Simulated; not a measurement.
# A CdSe/CdS heterostructure: alignment and tunnelling, part 4 of 6

Aim: the band alignment of CdSe/CdS and what a thin layer of the second crystal passes. The lead is CdSe zinc blende(111) and the layer set into it CdS zinc blende(111), on a common net of side 4.292 Å (-2.1 % and +2.2 % against typed lattice constants near PBE's). Layer spacings come from each crystal relaxed along the normal on that net, and the joins take bond lengths estimated from both crystals. The first steps treat the bulk crystals alone. r2SCAN has lattice constants of its own, so the true strain differs. A measured valence offset exists (0.42 eV, CdSe higher) and is compared at the end.

r2SCAN DFT, plane waves, PAW files (the session's first sound run).

So far, slowest decay in the lead, at its filling level (Å⁻¹): step 6 (transmission through the layer, stack CdSe 10 / CdS 2 …) 0.0804.

## 8. Transmission through the layer, stack CdSe 10 / CdS 6, barrier thickness 10.01 Å

Level of this step: r2SCAN DFT, plane waves, PAW files; ballistic transmission by layer matching, the first crystal as both leads.

System of this step: CdSe (10) / CdS (6). The cell holds 16 atoms: 5 Se, 8 Cd and 3 S. Its edges and angles: a = 4.292 Å, b = 4.292 Å, c = 27.869 Å, α = 85.6°, β = 94.4°, γ = 120.0°. Regions: 0: CdSe, 10 atoms (5 Se and 5 Cd); 1: CdS, 6 atoms (3 S and 3 Cd). The structure's axis is c.

A thicker layer on the same net, with the same lead.

Contents of input.yaml:

```yaml
crystal:
  lattice:
    - [4.292, 0.0, 0.0]
    - [-2.146, 3.716981033, 0.0]
    - [-2.146, 1.2389936777, 27.7587258665]
  atoms:
    - { symbol: Se, position: [0.0, 0.0, 0.0] }
    - { symbol: Cd, position: [0.3444276516, 0.6555723484, 0.0332829548] }
    - { symbol: Se, position: [0.3762539356, 0.6237460644, 0.1287618069] }
    - { symbol: Cd, position: [0.7206815872, 0.2793184128, 0.1620447617] }
    - { symbol: Se, position: [0.7525078713, 0.2474921287, 0.2575236139] }
    - { symbol: Cd, position: [0.0969355229, -0.0969355229, 0.2908065687] }
    - { symbol: Se, position: [0.1287618069, -0.1287618069, 0.3862854208] }
    - { symbol: Cd, position: [0.4731894585, 0.5268105415, 0.4195683756] }
    - { symbol: Se, position: [0.5050157426, 0.4949842574, 0.5150472278] }
    - { symbol: Cd, position: [0.8494433942, 0.1505566058, 0.5483301826] }
    - { symbol: S, position: [0.8798159751, 0.1201840249, 0.6394479252] }
    - { symbol: Cd, position: [0.2220059692, -0.2220059692, 0.6660179076] }
    - { symbol: S, position: [0.2527260823, -0.2527260823, 0.7581782469] }
    - { symbol: Cd, position: [0.5949160765, 0.4050839235, 0.7847482294] }
    - { symbol: S, position: [0.6256361896, 0.3743638104, 0.8769085687] }
    - { symbol: Cd, position: [0.9678261837, 0.0321738163, 0.9034785512] }
kpoints:
  mp_grid: { grid: [8, 8, 1] }
scf:
  occupations: { method: fermi_dirac, width: 0.02585 }
  max_iter: 120
hamiltonian:
  xc: r2scan
output:
  eigenvalues: true
  transmission:
    leads: [[4, 6]]
    kpoints: [[0.0, 0.0]]
    e_range: [-2.02, 2.48]
    de: 0.06
  write_potential: true
  write_density: true
  volumetric_format: npy
```

Launch:

```console
dft run input.yaml --threads 4 --pin off --max-ram 16384MiB --backend cpu --events-out ev --progress --plain --runs-dir out
```

Numbers of over 12 decimals in the logs are rounded to 6 here.

The log of the run:

```text
[...]
Crystal: 16 atoms, lattice volume = 442.843 Å³
Basis set: ecut = 500 eV, 11249 PW (Γ), exchange–correlation on 128×128×864 points (64 copies of the dense FFT grid, shifted against one another)
Bands: 155, of which v1, the nominal top of the filled ones, is band 129 counted from 1 (128 counted from 0)
Symmetry: 2 space group operations
k-points: 21 of 64 (time reversal used)
[...]
k-point 20: bands = [... 125 lower, 5.6031, 5.8059, 5.9094, 6.0051, 9.6274, 10.1256, 10.2238, 10.2460, ... 22 higher]
--- Transmission ---
  basis      : 163 plane waves across, 38 finite elements along
  points     : 1, as listed
[...]
channels       : 0.000000e0 a spin
[...]
slowest decay  : 0.0804 /Å at (0.0000, 0.0000)
  junction   : crystal 0 to crystal 0, 8.94 to 33.12 Å
    transmission   : 0.000000e0 a spin
[...]
[key lines of the parts left out:]
SCF converged after 8 iterations
Free energy (F): -96265.890174 eV
Fermi energy:    7.269970 eV
```

It took 2.1 min on 4 threads of Arm Neoverse V1, shared host; peak memory 3.2 GiB.

One spin. Transmission, mean over the listed wavevectors against energy, zero at the Fermi level:

```
energy (eV)  transmission, mean over the listed wavevectors
    -2.0200                                           0.994
    -1.7800                                           0.977
    -1.4800                                           0.935
    -1.2400                                           0.884
    -1.0000                                           0.827
    -0.7600                                           0.656
    -0.5200                                          4.1e-4
    -0.2200                                               0
     0.0200                                               0
     0.2600                                               0
     0.5000                                               0
     0.7400                                           0.926
     0.9800                                           0.971
     1.2200                                           0.990
     1.4000                                           0.999
     1.5200                                           0.995
     1.7600                                           0.916
     2.0000                                           0.637
     2.1800                                          0.0896
     2.2400                                          0.0581
```

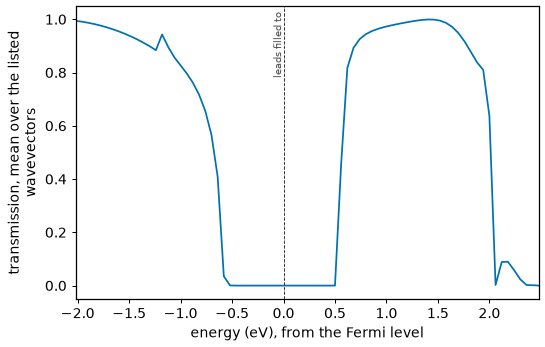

Transmission, mean over the listed wavevectors against energy.

At the listed wavevectors the lead's channels close after -0.52 eV and open again at +0.56 eV (grid energies). At +0.76 eV, 0.2 eV over the upper of these grid energies, the mean transmission is 0.93, and at -0.72 eV it is 0.60. In the worse lead the potential repeats within 49 meV, which the program flags as too much for a lead, so a field runs through the lead, as a polar stacking gives, or the lead is short.

## 9. Transmission through the layer, stack CdSe 10 / CdS 8, barrier thickness 13.3 Å

System of this step: CdSe (10) / CdS (8). The cell holds 18 atoms: 5 Se, 9 Cd and 4 S. Cell: a = 4.292 Å, b = 4.292 Å, c = 31.055 Å, α = 90.0°, β = 90.0°, γ = 120.0°. Regions: 0: CdSe, 10 atoms (5 Se and 5 Cd); 1: CdS, 8 atoms (4 S and 4 Cd). The structure's axis is c.

A thicker layer on the same net, with the same lead.

Contents of input.yaml:

```yaml
crystal:
  lattice:
    - [4.292, 0.0, 0.0]
    - [-2.146, 3.716981033, 0.0]
    - [0.0, 0.0, 31.0545283204]
  atoms:
    - { symbol: Se, position: [0.0, 0.0, 0.0] }
    - { symbol: Cd, position: [0.3333333333, 0.6666666667, 0.0297506505] }
    - { symbol: Se, position: [0.3333333333, 0.6666666667, 0.1150963771] }
    - { symbol: Cd, position: [0.6666666667, 0.3333333333, 0.1448470276] }
    - { symbol: Se, position: [0.6666666667, 0.3333333333, 0.2301927541] }
    - { symbol: Cd, position: [0.0, 0.0, 0.2599434046] }
    - { symbol: Se, position: [0.0, 0.0, 0.3452891312] }
    - { symbol: Cd, position: [0.3333333333, 0.6666666667, 0.3750397817] }
    - { symbol: Se, position: [0.3333333333, 0.6666666667, 0.4603855082] }
    - { symbol: Cd, position: [0.6666666667, 0.3333333333, 0.4901361587] }
    - { symbol: S, position: [0.6666666667, 0.3333333333, 0.5715836183] }
    - { symbol: Cd, position: [0.0, 0.0, 0.595333741] }
    - { symbol: S, position: [0.0, 0.0, 0.6777131469] }
    - { symbol: Cd, position: [0.3333333333, 0.6666666667, 0.7014632697] }
    - { symbol: S, position: [0.3333333333, 0.6666666667, 0.7838426756] }
    - { symbol: Cd, position: [0.6666666667, 0.3333333333, 0.8075927984] }
    - { symbol: S, position: [0.6666666667, 0.3333333333, 0.8899722043] }
    - { symbol: Cd, position: [0.0, 0.0, 0.913722327] }
kpoints:
  mp_grid: { grid: [8, 8, 1] }
scf:
  occupations: { method: fermi_dirac, width: 0.02585 }
  max_iter: 120
hamiltonian:
  xc: r2scan
output:
  eigenvalues: true
  dos: { projected: true, e_range: [-5, 7], de: 0.05 }
  transmission:
    leads: [[4, 6]]
    kpoints: [[0.0, 0.0]]
    e_range: [-2.02, 2.48]
    de: 0.06
  write_potential: true
  write_density: true
  volumetric_format: npy
checkpoint:
  write: b8.run
  compress: false
  write_wavefunctions: false
```

The log of the run:

```text
[...]
Crystal: 18 atoms, lattice volume = 495.422 Å³
Basis set: ecut = 500 eV, 12575 PW (Γ), exchange–correlation on 128×128×960 points (64 copies of the dense FFT grid, shifted against one another)
Bands: 171, of which v1, the nominal top of the filled ones, is band 142 counted from 1 (141 counted from 0)
Symmetry: 6 space group operations
[...]
k-points: 10 of 64 (time reversal used)
[...]
k-point 9: bands = [... 138 lower, 5.2779, 5.3755, 5.4945, 5.5633, 10.8282, 10.9015, 10.9952, 11.1297, ... 25 higher]
--- Transmission ---
  basis      : 163 plane waves across, 42 finite elements along
  points     : 1, as listed
[...]
channels       : 0.000000e0 a spin
[...]
slowest decay  : 0.0804 /Å at (0.0000, 0.0000)
  junction   : crystal 0 to crystal 0, 8.94 to 36.42 Å
    transmission   : 0.000000e0 a spin
[...]
[key lines of the parts left out:]
SCF converged after 8 iterations
Free energy (F): -105441.467970 eV
Fermi energy:    7.224496 eV
```

Wall time 83 s (4 threads); peak memory 3.2 GiB.

One spin. Transmission, mean over the listed wavevectors against energy, zero at the Fermi level:

```
energy (eV)  transmission, mean over the listed wavevectors
    -2.0200                                           0.992
    -1.7800                                           1.000
    -1.4800                                           0.964
    -1.2400                                           0.873
    -1.1800                                            1.56
    -1.0000                                           0.725
    -0.7600                                           0.480
    -0.5200                                          1.8e-5
    -0.2200                                               0
     0.0200                                               0
     0.2600                                               0
     0.5000                                               0
     0.7400                                           0.912
     0.9800                                           0.987
     1.1600                                           0.999
     1.2200                                           0.998
     1.5200                                           0.953
     1.7600                                           0.957
     2.0000                                           0.152
     2.2400                                          1.2e-4
```

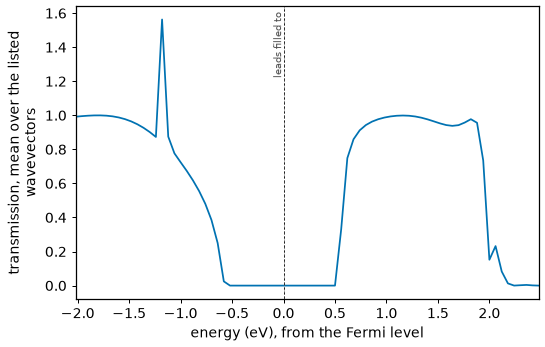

Transmission, mean over the listed wavevectors, plotted against energy.

At the listed wavevectors the lead's channels close after -0.52 eV and open again at +0.56 eV (grid energies). At +0.76 eV, 0.2 eV over the upper of these grid energies, the mean transmission is 0.92, and at -0.72 eV it is 0.42. In the worse lead the potential repeats within 57 meV, which the program flags as too much for a lead, so a field runs through the lead, as a polar stacking gives, or the lead is short.

## 10. Comparing the runs

Times are for 4 threads of Arm Neoverse V1, shared host. The runs compared:

```
no.  barrier thickness (Å)  potential step in the lower lead (meV)     time  memory (GiB)
  1                   3.42                                    22.7     39 s           1.9
  2                   6.71                                    37.8     97 s           2.7
  3                  10.01                                    48.9  2.1 min           3.2
  4                   13.3                                    57.3     83 s           3.2
```

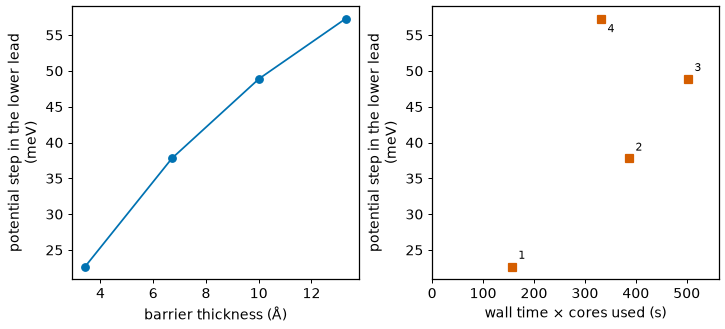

The series as plots; the last panel sets the first result against cost, with the runs numbered as in the table.

The runs together. Transmission, mean over the listed wavevectors against energy, zero at the Fermi level:

```
energy (eV)   3.42     6.71    10.01     13.3
    -2.0200  0.980    0.969    0.994    0.992
    -1.7800  0.980    0.959    0.977    1.000
    -1.4800  0.980    0.944    0.935    0.964
    -1.2400  0.978    0.927    0.884    0.873
    -1.1800   1.07    0.960    0.943     1.56
    -1.1200   1.20    0.981    0.896    0.875
    -1.0000   1.40    0.979    0.827    0.725
    -0.8200   1.56    0.934    0.717    0.555
    -0.7600   1.54    0.888    0.656    0.480
    -0.5200  0.175  0.00961   4.1e-4   1.8e-5
    -0.2200      0        0        0        0
     0.0200      0        0        0        0
     0.2600      0        0        0        0
     0.5000      0        0        0        0
     0.7400  0.980    0.951    0.926    0.912
     0.8600  0.983    0.964    0.956    0.963
     0.9800  0.982    0.968    0.971    0.987
     1.1600  0.977    0.969    0.986    0.999
     1.2200  0.974    0.969    0.990    0.998
     1.4000  0.962    0.971    0.999    0.976
     1.5200  0.949    0.976    0.995    0.953
     1.7600  0.900    0.995    0.916    0.957
     2.0000  0.752    0.596    0.637    0.152
     2.2400  0.140    0.129   0.0581   1.2e-4
     2.4200  0.381   0.0599  0.00141  0.00119
```

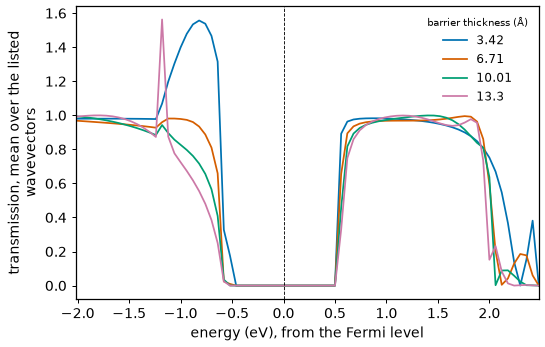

Transmission, mean over the listed wavevectors, plotted against energy.

## 11. Aligning the bands

This step: Band offsets by the line-up of averaged potentials, r2SCAN DFT, plane waves, PAW files.

The middles of both crystals in the thickest stack are taken as bulk-like. The averaged potential there ties each bulk run's band edges to one scale.

Contents of align.yaml:

```yaml
offset:
  left: { bulk: { run: CdSe.run }, window: [5.023, 10.94], period: 3.5743 }
  right: { bulk: { run: CdS.run }, window: [21.361, 25.796], period: 3.2958 }
  interface: { run: b8.run, axis: 3 }
```

Launch:

```console
dft align-bands align.yaml -- --threads 4 --pin off
```

The log of the run:

```text
valence offset -0.381 eV, conduction offset -0.104 eV (right less left)
  left: levels by r2scan on the potential of r2scan; from 5.02 to 10.94 Å its average varies by 0.0901 eV and climbs by -0.0901; the bulk's density to 0.00 %
  right: levels by r2scan on the potential of r2scan; from 21.36 to 25.80 Å its average varies by 0.0917 eV and climbs by +0.0917; the bulk's density to 0.00 %
  line-up -0.6631 eV
  of the cell's run: the potential's macroscopic average varies by 0.0901 eV from 5.023 to 10.940 Å, more than 0.03 eV: the crystal is too thin there to have an interior, or the window reaches out of it, or the period is not the layers'; the potential's macroscopic average varies by 0.0917 eV from 21.361 to 25.796 Å, more than 0.03 eV: the crystal is too thin there to have an interior, or the window reaches out of it, or the period is not the layers'
```

Wall time 0.11 s (4 threads).

Numbers from this step:

| Quantity | Value |
| --- | --- |
| valence-band offset | -0.3811 eV |
| conduction-band offset | -0.1045 eV |
| line-up of the mean potentials | -0.6631 eV |
| climb of the potential across the left window | -0.09006 eV |
| climb of the potential across the right window | 0.09167 eV |

The valence offset is -0.38 eV. The program warns that the averaged potential varies by up to 0.092 eV inside a window, over its limit of 0.03 eV, so these middles are not quite bulk-like. The climbs have opposite signs, a built-in field, so the offset depends on where the windows lie. By hand: the valence edge lies +0.386 eV from the mean potential in the first crystal and +0.668 eV in the second, and the means differ by -0.663 eV across the join, so the offset is (+0.668) − (+0.386) + (-0.663) = -0.381 eV.

## 12. The alignment as a diagram

This step: Band alignment, r2SCAN DFT, plane waves, PAW files.

No new run: the edges on one scale.

The band alignment (eV, zero at the valence edge of the left side):

```
               conduction bottom  valence top
CdSe (r2SCAN)               1.03         0.00
 CdS (r2SCAN)               0.93        -0.38
```

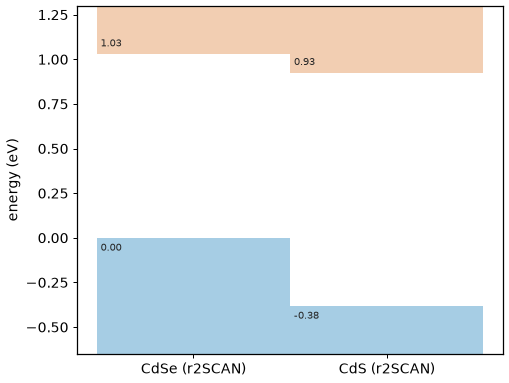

Band alignment. Shaded: valence and conduction bands.

[end of part 4 of 6]

[Logs are printed without paths, hosts, clocks, repeated set-up lines and the standing remarks that a program may print on its own settings, such as how far it seeks lower states.]

[Hosts, paths, dates, database ids (printed as entryN), source tags and the programs' standing remarks are cut or masked in the printed files.]
